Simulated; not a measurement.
**BClF2···CH4: density, localisation and related maps**

Input file:

```
crystal:
  periodic: [false, false, false]
  atoms:
    - {symbol: B, position_ang: [-1.404181, -0.837050, -1.010980]}
    - {symbol: Cl, position_ang: [-0.940606, -2.487941, -0.711539]}
    - {symbol: F, position_ang: [-0.933435, -0.193321, -2.050694]}
    - {symbol: F, position_ang: [-2.240825, -0.226321, -0.208443]}
    - {symbol: H, position_ang: [0.980716, -0.330518, 0.694643]}
    - {symbol: C, position_ang: [1.102296, 0.748444, 0.795185]}
    - {symbol: H, position_ang: [2.070899, 1.038405, 0.389798]}
    - {symbol: H, position_ang: [0.314686, 1.271135, 0.252451]}
    - {symbol: H, position_ang: [1.050650, 1.017167, 1.849577]}
basis:
  gaussian: {orbitals: def2-TZVPP}
hamiltonian: {xc: pbe0, dispersion: d4}
output: {orbitals: {seedname: orbitals}}
```

Run with:

```sh
dft run in.yaml --threads 4 --pin off --events-out ev --progress --plain --max-ram 9574MiB
```

The reactant side of a reaction path; geometry: PBE0-D4/def2-TZVP.

Computed with RKS PBE0-D4/def2-TZVPP.

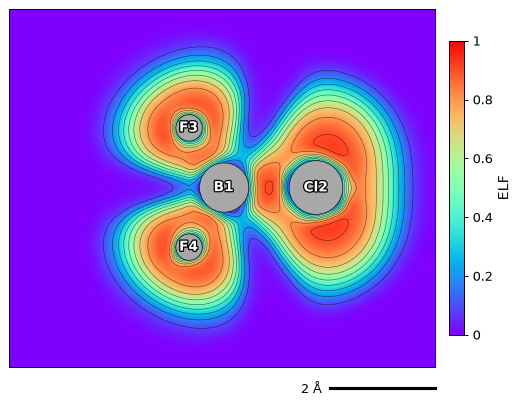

Figure 1. ELF on the plane of atoms Cl2, B1 and F3. Grey discs cover the atomic cores.

**Read the bonding off the picture.**

The plane passes through B, Cl and F nuclei.
B–F (1.31 Å): the ELF peaks at about 0.85 between the atoms; a shared but strongly polarised pair.
B–Cl (1.74 Å): the ELF peaks at about 0.90 between the atoms, as expected for a polar covalent bond.
The ELF also peaks beside F4, Cl2 and F3, away from the bonds: lone-pair regions.

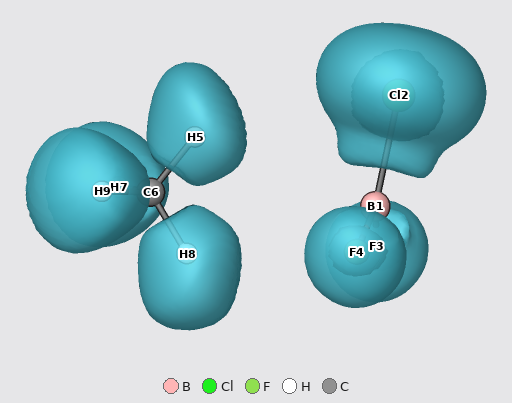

Figure 2. Isosurface of the electron localisation function at 0.75 (cyan), seen across its widest extent. Only the valence region is drawn (cores and ρ < 0.01 e/Å³ removed).

**Identify the bonds, lone pairs and shells in this picture.**

The ELF exceeds this value in four regions around hydrogen nuclei, one region on Cl in which the atom's valence shell and bonds are merged and two regions on F in which the atom's valence shell and bonds are merged. Profiles from the grid: C6···B1 (3.47 Å): the ELF dips to about 0 between them: a non-bonded, intermolecular contact.

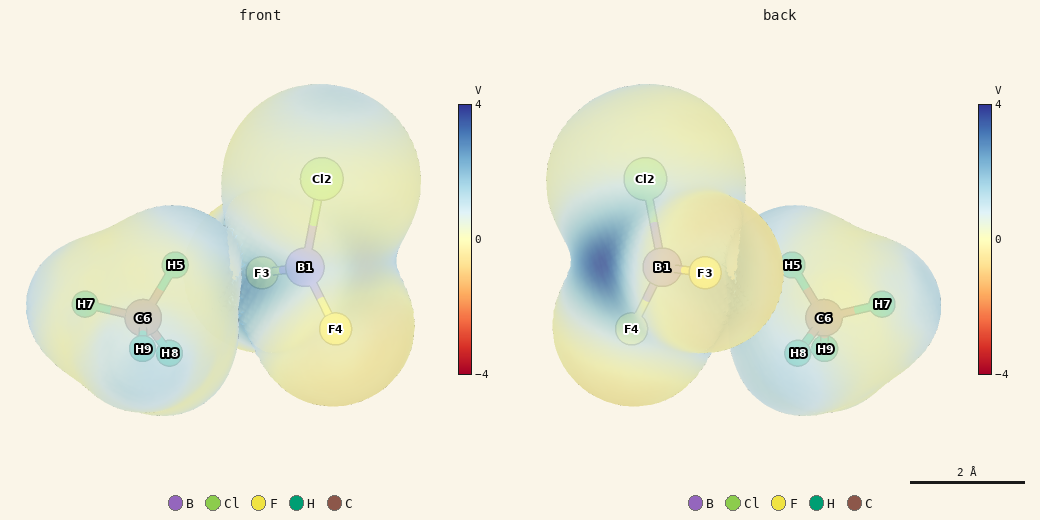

Figure 3. The molecular electrostatic potential painted on the density surface at 0.004 e/bohr³, seen from the front and from behind; the colour scale runs from red (negative) to blue (positive).

**Describe the electrostatic potential map.**

The most negative region (about −0.4 V) lies over F3 and F4, the most positive (about +3.3 V) over B1. Cl2 shows a σ-hole: about +1.0 V at the tip opposite its bond, against about +0.1 V on its flanks.

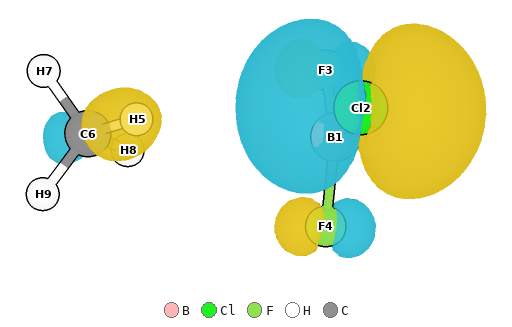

Figure 4. The HOMO−1 at ±0.1 Å⁻³ᐟ² (yellow and cyan are the two phases), seen from one side.

**What is the character of this orbital?**

By Hirshfeld shares it lies mainly on Cl2 (about 85 %); largely a lone pair of Cl2. Its energy is −10.23 eV.

Timing: the PBE0-D4/def2-TZVPP run behind this (9 atoms in its input) took 6 s (wall time) on 4 threads of Intel Xeon at 2.5 GHz. The host was shared with other jobs. The program was a development build.
